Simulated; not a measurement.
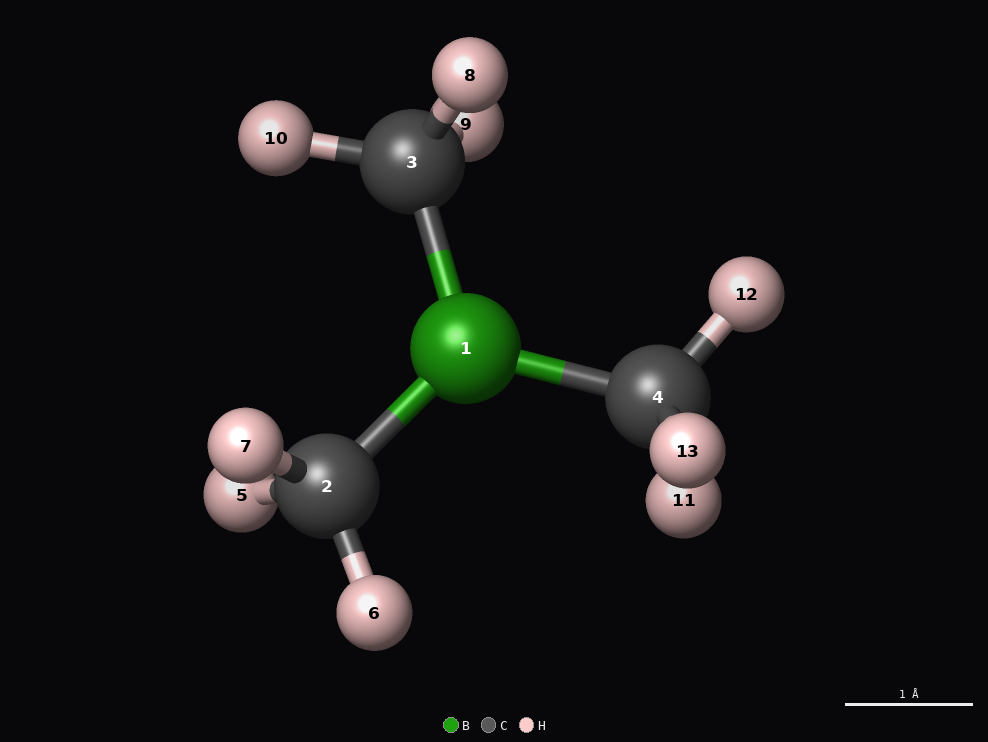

The view is orthographic, and the bar gives the scale. The computed geometry is a stationary point of PBE0-D4/def2-TZVP, a saddle point of order 2.

Give an XYZ file in the frame of the picture: x to the right, y up, z towards the viewer, origin at the mean of the atomic positions.

```xyz
13
C3H9B
B    0.00   0.00   0.00
C   -1.10  -1.09   0.27
C   -0.42   1.47  -0.33
C    1.52  -0.39   0.06
H   -1.77  -1.16  -0.59
H   -0.72  -2.09   0.49
H   -1.74  -0.77   1.10
H    0.03   2.16   0.40
H    0.00   1.77  -1.30
H   -1.50   1.66  -0.35
H    1.72  -1.20  -0.64
H    2.22   0.43  -0.14
H    1.75  -0.81   1.05
```

Cost: the PBE0-D4/def2-TZVP relaxation behind this (13 atoms in its input) took 17 s (wall time) on 8 threads of Intel Xeon 6975P-C. The host was shared, and the program was a development build.
